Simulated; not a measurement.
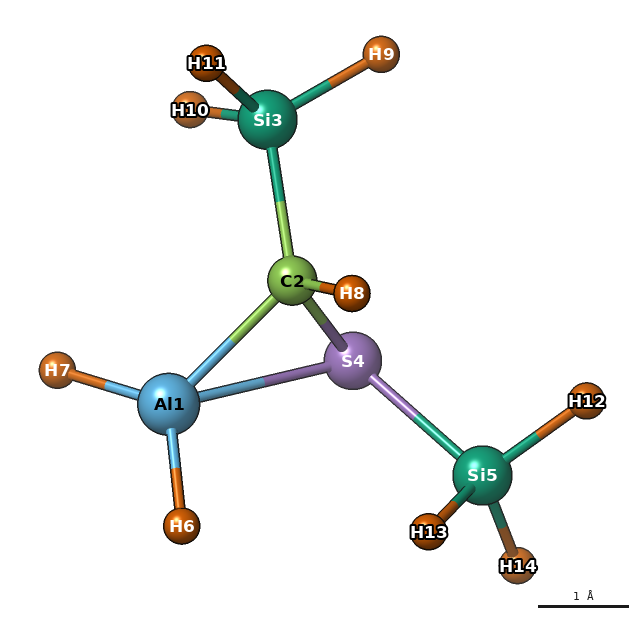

The view is orthographic, and the bar gives the scale. Computed geometry: PBE0-D4/def2-TZVP optimisation. No frequency run is at hand to confirm it as a minimum.

Give an XYZ file in the frame of the picture: x to the right, y up, z towards the viewer, origin at the mean of the atomic positions.

```xyz
14
CH9AlSSi2
Al  -1.68  -0.88   0.08
C   -0.30   0.50   0.36
Si  -0.57   2.30  -0.03
S    0.38  -0.40  -1.13
Si   1.83  -1.68  -0.19
H   -1.53  -2.24   0.88
H   -2.92  -0.50  -0.82
H    0.37   0.36   1.21
H    0.70   3.03  -0.29
H   -1.44   2.41  -1.23
H   -1.26   2.93   1.14
H    2.99  -0.84   0.20
H    1.22  -2.30   1.01
H    2.22  -2.68  -1.20
```

Timing: the PBE0-D4/def2-TZVP relaxation behind this (14 atoms in its input) took 58 s of wall time on 4 threads of Arm Neoverse V2. The host was shared with other jobs. The program was a development build.
